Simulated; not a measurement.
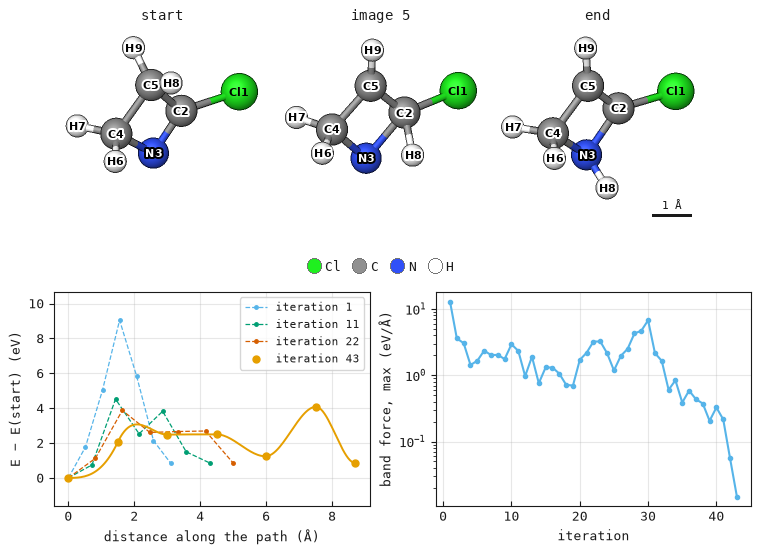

A nudged-elastic-band calculation for C$_{3}$H$_{4}$ClN. Images are numbered from 0 (start) to 6 (end). The plot follows the band through its iterations. A ball-and-stick model, seen from a free direction.

These are results of UKS r2SCAN-D4/STO-3G, not measurements. Run with 5 movable images; climbing image; force threshold 0.05 eV/Å; iteration limit 60; starting path through a guess of the saddle point.

> How did the profile develop, and is the result final?

The run is converged, with reservations. The band converged in 43 iterations. The largest component of the band force went from 13 to 0.015 eV/Å. The climbing image converged on the top of the path. Its vibrational analysis gives one imaginary mode (2192i cm⁻¹), as a transition state must have. The first iteration put the highest image at 9.05 eV. The energy climbs by 4.08 eV to image 5 and then falls by 3.22 eV, so the end point sits at +0.86 eV. The profile has 2 maxima (images 3, 5) with a dip at image 4 (+1.25 eV), so the process runs in steps.

Limits of the set-up: STO-3G is a minimal basis, so the numbers are rough.

Wall time of the runs: r2SCAN-D4/STO-3G vibrational analysis, 92 s; r2SCAN-D4/STO-3G path search (9 atoms), 8.8 min. They ran on one thread (processor not recorded). Launch command: `dft run input.yaml --threads 1 --pin off --max-ram 2048MiB --backend cpu --events-out ev --progress --plain --runs-dir out`. This isn't a like-for-like benchmark. The program was a development build.
